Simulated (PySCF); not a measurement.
**Excited-state calculation, with input and output: SnH$_{3}$F**

System: SnH$_{3}$F.
Method: TDA (LRC-wPBEh)/def2-TZVPP, RKS, core potentials def2-svp (PySCF 2.14.0).

The geometry was optimised with HFLYP/DZP.

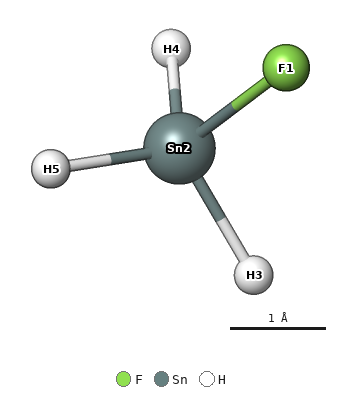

Figure 1. The structure as given in the input (ball-and-stick view, seen at a tilt; atoms are numbered from 1 in the order of the input). Sticks mark near contacts. Bond lengths as drawn: F–Sn 1.89 Å and H–Sn 1.59 Å.

Input file (job.py):
```python
from pyscf import gto, dft, tdscf

mol = gto.M(
    atom='mol.xyz',
    basis='def2-tzvpp',
    max_memory=1860,
    verbose=3,
    ecp={'Sn': 'def2-svp'},
)

ks = dft.RKS(mol)
ks.xc = 'lrc-wpbeh'
ks.kernel()

energy = ks.e_tot
print('E = %.10f Eh' % energy)

td = tdscf.TDA(ks)
td.nstates = 8
td.kernel()
td.analyze()
roots = td.e * 27.211386
osc = td.oscillator_strength()
print('state   eV      nm      f')
for i, (w, f) in enumerate(zip(roots, osc), 1):
    print('%3d %9.4f %8.1f %9.5f' % (i, w, 1239.842 / w, f))
```

File mol.xyz:
```
5
FH3Sn
F     -1.184671     0.680604     1.000644
Sn     0.135457    -0.095671    -0.105512
H     -0.496864    -0.003459    -1.556610
H      0.276208    -1.568603     0.464575
H      1.402615     0.829018     0.125777
```

Launch command:
```bash
OMP_NUM_THREADS=1 python job.py
```

What the program printed:
```
converged SCF energy = -315.912701446479
E = -315.9127014465 Eh
Excitation energies (eV)
[7.3567396  7.3569307  9.05817814 9.05834802 9.34491861 9.51515706
 9.60835303 9.60867637]

** Singlet excitation energies and oscillator strengths **
state   eV      nm      f
  1    7.3567    168.5   0.00004
  2    7.3569    168.5   0.00004
  3    9.0582    136.9   0.02926
  4    9.0583    136.9   0.02926
  5    9.3449    132.7   0.00000
  6    9.5152    130.3   0.19299
  7    9.6084    129.0   0.02785
  8    9.6087    129.0   0.02788
```

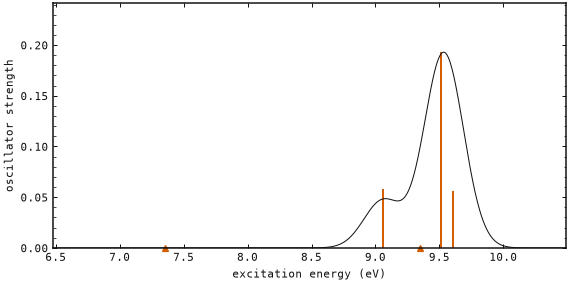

Figure 2. Computed excitations as sticks (degenerate states added up, dark ones marked on the axis), with a Gaussian envelope of 0.35 eV full width at half maximum, scaled to the tallest. Of the 8 states the lowest lies at 7.36 eV (f = 0.000); the strongest line is at 9.52 eV, or 130 nm (f = 0.193).

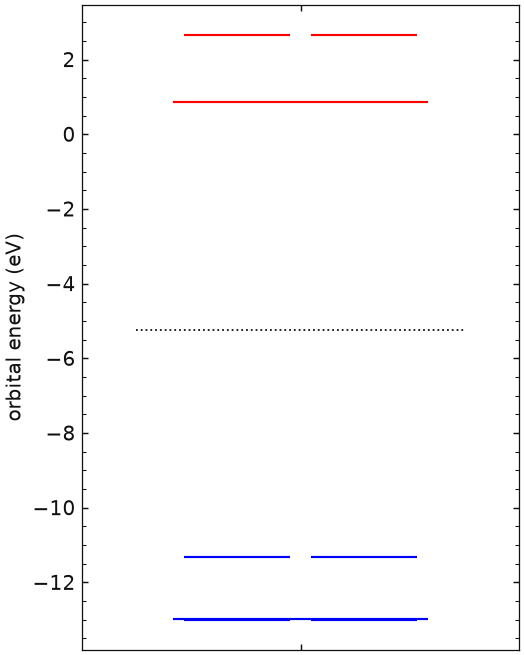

Figure 3. Orbital energies near the frontier; the dotted line parts filled from empty levels, and levels within 0.02 eV of each other stand side by side. Highest filled −11.32 eV, lowest empty 0.85 eV, 12.17 eV apart.

Key numbers:

- outcome: converged
- total energy: −315.912701 hartree
- basis functions: 123
- HOMO: −11.32 eV
- LUMO: 0.85 eV
- dipole moment: 2.81 D
- lowest excitation: 7.36 eV
- hardware: 1 thread of Arm Neoverse V1, 24 GiB of memory available, shared host
- wall time: 3.2 min
- peak memory: 0.78 GiB
